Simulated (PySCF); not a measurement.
# H₈OS₃Si₃: what the fields show

```xyz
15

S     3.7170   -1.5185   -0.5936
Si    2.9085    0.3576    0.0512
O     1.4289    0.4110   -0.5889
Si   -0.0821   -0.1222   -0.7527
S    -1.1280    0.6690    0.9462
Si   -3.0977   -0.1366    0.6864
S    -3.9204    0.4016   -1.2205
H     4.9064   -1.3750   -0.0288
H     2.8386    0.3694    1.5026
H     3.6092    1.4601   -0.5818
H    -0.5454    0.5056   -1.9757
H    -0.1313   -1.5734   -0.6974
H    -3.8636    0.4687    1.7581
H    -3.0860   -1.5857    0.6548
H    -3.5583    1.6763   -1.1930
```

Geometry: GFN2-xTB.

All numbers below come from PySCF, PBE0/pcSseg-1, SCF density, gas phase, non-relativistic.

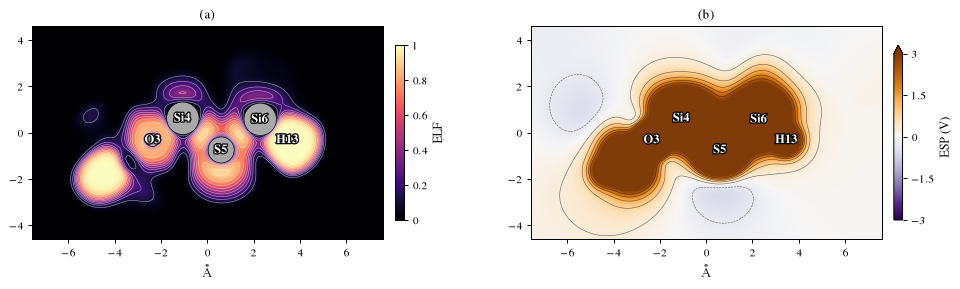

Figure 1. (a) ELF; (b) electrostatic potential on the plane of atoms O3, Si4 and S5. Grey discs cover the atomic cores in the ELF map.

Describe what can be read from this map.

- Atoms in the plane: O, Si, S and H.
- Si–O (1.61 Å): the ELF peaks at about 0.85 between the atoms (a short, strongly polar bond).
- Si–S (2.15 Å): the ELF peaks at about 0.95 between the atoms: localised, covalent bonding.
- Si–H (1.45 Å): the ELF climbs to about 1 towards the hydrogen, as it does in any bond to H.
- The ELF also peaks beside S5, away from the bonds: lone-pair regions.
- In this plane, outside the dense part of the molecule, the potential is most negative (−0.6 V) near S5.

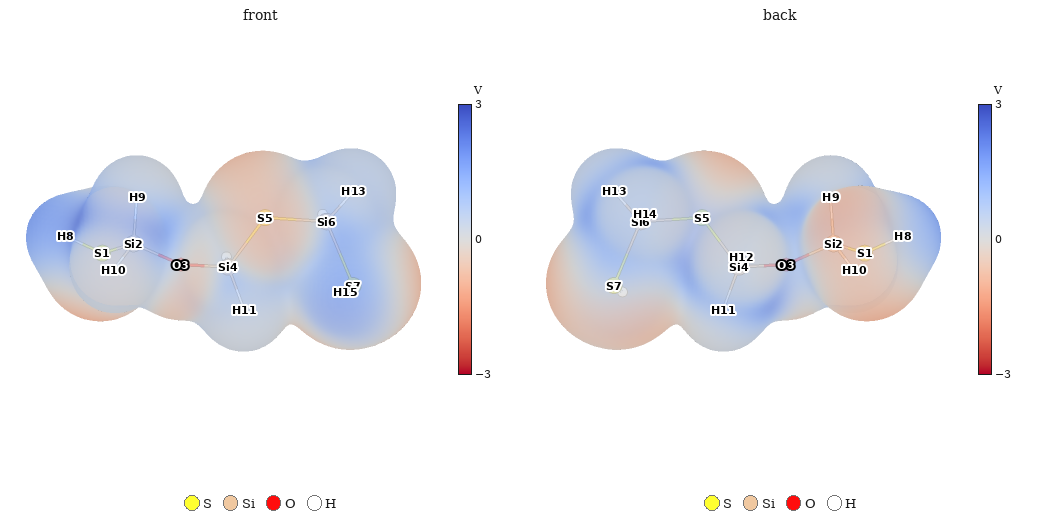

Figure 2. The electrostatic potential painted on the density surface at 0.002 e/bohr³, seen from the front and from behind; the colour scale runs from red (negative) to blue (positive).

Where is the surface potential most negative and most positive?

The most negative region (about −0.9 V, or −21 kcal/mol for a unit charge) lies over S1, the most positive (about +2.0 V, or +46 kcal/mol for a unit charge) over Si2.

Time and hardware: the PBE0/pcSseg-1 NMR shielding run behind this (15 atoms in its input) took 51 s of wall time on one thread of Arm Neoverse V1, with a peak memory of 0.9 GiB. The host was shared with other jobs.
